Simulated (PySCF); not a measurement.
# What a change does: NMR shielding calculation on C$_{3}$H$_{8}$AlFO

System: C$_{3}$H$_{8}$AlFO, SMILES CC[O][Al]([CH3])[F].
Method of run A: GIAO PBE0/6-31G* NMR shielding, non-relativistic, gas phase (PySCF 2.14.0).

The geometry comes from this level: PBE0-D3(BJ)/def2-SVP. Text and figures count atoms from 1; the logs count them from 0 in places.

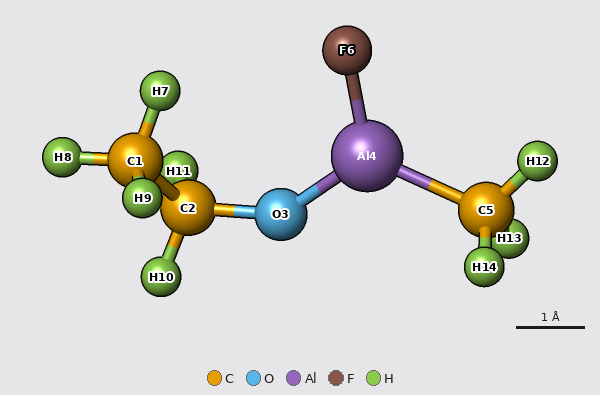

Fig. 1: The structure as given in the input (ball-and-stick view, seen at a tilt; atoms are numbered from 1 in the order of the input). Sticks mark near contacts. Bond lengths as drawn: Al–C 1.93 Å, Al–F 1.67 Å, Al–O 1.69 Å, C–C 1.52 Å, C–H 1.10 to 1.11 Å and C–O 1.39 Å.

**Input, run A**
```
{"job": {"kind": "nmr", "xc": "PBE0", "basis": "6-31G*", "pop": true}, "charge": 0, "multiplicity": 1}
C     -2.287878    -0.150592     0.380976
C     -1.257009    -1.027844    -0.302521
O      0.054825    -0.669453     0.004224
Al     1.018251     0.688386     0.282151
C      2.869013     0.489594     0.799575
F      0.339517     2.202660     0.093208
H     -2.171599     0.902643     0.080618
H     -3.309992    -0.470701     0.125427
H     -2.178306    -0.207888     1.475935
H     -1.410898    -2.080743    -0.003442
H     -1.408405    -0.992723    -1.398592
H      3.406962     1.449057     0.807916
H      3.393564    -0.198968     0.117931
H      2.937965     0.052877     1.809449
```

The first line tells a small driver script what to run in PySCF; the rest is the geometry in Å.

Command:
```bash
OMP_NUM_THREADS=1 python <driver script> task.json out
```

Hardware: 1 CPU thread, shared host.

**Output (run A)**
```
coarse grid: 12016 points
cycle   1  E = -536.1677965145  dE =  3.261e-01  |g| = 9.478e-01  |ddm| = 3.107e+00
cycle   2  E = -535.9353954212  dE =  2.324e-01  |g| = 1.469e+00  |ddm| = 1.727e+00
cycle   3  E = -536.3370009446  dE = -4.016e-01  |g| = 1.471e-01  |ddm| = 1.114e+00
cycle   4  E = -536.3414609695  dE = -4.460e-03  |g| = 4.707e-02  |ddm| = 1.422e-01
cycle   5  E = -536.3418839311  dE = -4.230e-04  |g| = 1.457e-02  |ddm| = 3.788e-02
cycle   6  E = -536.3419217002  dE = -3.777e-05  |g| = 2.986e-03  |ddm| = 1.153e-02
cycle   7  E = -536.3419235569  dE = -1.857e-06  |g| = 4.305e-04  |ddm| = 2.418e-03
final grid: 111304 points
cycle   8  E = -536.2981820690  dE = -1.434e-05  |g| = 9.929e-03  |ddm| = 1.754e-02
cycle   9  E = -536.2981627322  dE =  1.934e-05  |g| = 1.403e-02  |ddm| = 1.702e-02
cycle  10  E = -536.2982041771  dE = -4.144e-05  |g| = 1.452e-03  |ddm| = 9.931e-03
cycle  11  E = -536.2982046409  dE = -4.638e-07  |g| = 1.240e-04  |ddm| = 1.218e-03
cycle  12  E = -536.2982046429  dE = -1.950e-09  |g| = 8.103e-05  |ddm| = 1.258e-04
cycle  13  E = -536.2982046439  dE = -1.050e-09  |g| = 1.650e-05  |ddm| = 5.878e-05
cycle  14  E = -536.2982046440  dE = -5.400e-11  |g| = 2.349e-06  |ddm| = 1.420e-05
converged SCF energy = -536.2982046440

GIAO shielding tensors (ppm)
atom      isotropic    diamagn.    paramagn.     s11        s22        s33       span
  0 C      171.489     249.352     -77.864    150.294    171.862    192.310     42.016
  1 C      135.059     237.007    -101.948    108.239    119.242    177.697     69.457
  2 O      268.342     390.431    -122.089    216.096    278.857    310.073     93.977
  3 Al     487.485     798.001    -310.515    428.368    461.657    572.432    144.064
  4 C      209.785     249.214     -39.429    205.661    208.113    215.580      9.919
  5 F      322.817     468.930    -146.113    236.625    310.220    421.605    184.980
  6 H       30.291      29.911       0.380     26.471     30.272     34.131      7.660
  7 H       31.001      28.821       2.180     27.305     28.233     37.465     10.159
  8 H       30.704      29.855       0.849     28.067     29.133     34.913      6.846
  9 H       28.102      28.249      -0.147     22.836     28.064     33.406     10.570
 10 H       27.826      28.454      -0.628     22.888     27.509     33.081     10.194
 11 H       32.567      28.274       4.293     27.649     29.501     40.551     12.902
 12 H       32.393      29.184       3.209     27.574     29.737     39.868     12.294
 13 H       32.364      29.137       3.227     27.654     29.764     39.674     12.020
```

The input of run B differs as follows (lines with − go, lines with + come):
```diff
-"basis": "6-31G*"
+"basis": "aug-cc-pVDZ"
```

How does run B compare with run A?

The total energy of run B is 36.2 kcal/mol lower, which measures the change of settings and not a stability. The HOMO goes from −7.85 to −8.06 eV. The LUMO goes from 0.24 to −0.60 eV. The dipole moment goes from 1.03 to 1.17 D. Of all shieldings, the largest change is that of F6, by +21.2 ppm. Diffuse functions give room to the loosely bound empty orbitals, which lowers the LUMO. The number of SCF iterations is the same. The basis functions go from 104 to 214.

**Output (run B)**
```
coarse grid: 12016 points
cycle   1  E = -536.1824542940  dE =  3.415e-01  |g| = 9.154e-01  |ddm| = 7.508e+00
cycle   2  E = -535.9165497395  dE =  2.659e-01  |g| = 1.505e+00  |ddm| = 3.267e+00
cycle   3  E = -536.3415940911  dE = -4.250e-01  |g| = 1.535e-01  |ddm| = 1.908e+00
cycle   4  E = -536.3464028941  dE = -4.809e-03  |g| = 5.308e-02  |ddm| = 3.138e-01
cycle   5  E = -536.3469380469  dE = -5.352e-04  |g| = 1.647e-02  |ddm| = 8.431e-02
cycle   6  E = -536.3469849804  dE = -4.693e-05  |g| = 3.436e-03  |ddm| = 2.596e-02
cycle   7  E = -536.3469873927  dE = -2.412e-06  |g| = 5.091e-04  |ddm| = 5.981e-03
final grid: 111304 points
cycle   8  E = -536.3559409844  dE = -2.543e-05  |g| = 9.942e-03  |ddm| = 1.325e-01
cycle   9  E = -536.3559203449  dE =  2.064e-05  |g| = 1.422e-02  |ddm| = 3.836e-02
cycle  10  E = -536.3559627403  dE = -4.240e-05  |g| = 1.637e-03  |ddm| = 2.062e-02
cycle  11  E = -536.3559633166  dE = -5.763e-07  |g| = 1.542e-04  |ddm| = 2.608e-03
cycle  12  E = -536.3559633210  dE = -4.376e-09  |g| = 8.338e-05  |ddm| = 3.895e-04
cycle  13  E = -536.3559633221  dE = -1.064e-09  |g| = 2.704e-05  |ddm| = 1.358e-04
cycle  14  E = -536.3559633222  dE = -1.347e-10  |g| = 2.775e-06  |ddm| = 4.535e-05
converged SCF energy = -536.3559633222

GIAO shielding tensors (ppm)
atom      isotropic    diamagn.    paramagn.     s11        s22        s33       span
  0 C      172.279     202.995     -30.716    151.774    172.097    192.967     41.193
  1 C      134.124     205.962     -71.839    106.261    117.199    178.911     72.650
  2 O      266.391     371.249    -104.858    212.157    280.006    307.010     94.853
  3 Al     495.795     796.923    -301.127    435.517    459.382    592.487    156.970
  4 C      213.586     202.737      10.849    208.821    211.736    220.202     11.381
  5 F      343.980     463.683    -119.704    281.572    333.179    417.188    135.615
  6 H       29.693      25.925       3.767     26.009     29.581     33.488      7.479
  7 H       30.214      28.017       2.197     26.534     27.164     36.943     10.409
  8 H       30.169      24.987       5.183     27.632     28.437     34.439      6.807
  9 H       27.531      28.921      -1.390     22.328     27.415     32.850     10.522
 10 H       27.296      27.412      -0.116     22.369     26.925     32.594     10.225
 11 H       31.882      26.646       5.236     27.155     28.628     39.864     12.709
 12 H       31.669      24.136       7.533     27.118     28.920     38.969     11.851
 13 H       31.622      23.788       7.834     27.252     28.916     38.699     11.447
```

**The two runs side by side**

| quantity | run A | run B |
| --- | --- | --- |
| outcome | converged | converged |
| total energy (hartree) | −536.298205 | −536.355963 |
| HOMO (eV) | −7.85 | −8.06 |
| LUMO (eV) | 0.24 | −0.60 |
| dipole moment (D) | 1.03 | 1.17 |
| shielding of C1 (ppm) | 171.5 | 172.3 |
| shielding of C2 (ppm) | 135.1 | 134.1 |
| shielding of O3 (ppm) | 268.3 | 266.4 |
| shielding of Al4 (ppm) | 487.5 | 495.8 |
| shielding of C5 (ppm) | 209.8 | 213.6 |
| shielding of F6 (ppm) | 322.8 | 344.0 |
| shielding of H8 (ppm) | 31.0 | 30.2 |
| SCF iterations | 14 | 14 |
| basis functions | 104 | 214 |
| wall time (shared host) | 10 s | 31 s |

Hardware for the timed runs behind this: one thread of Arm Neoverse V1. The machines were shared with other jobs.
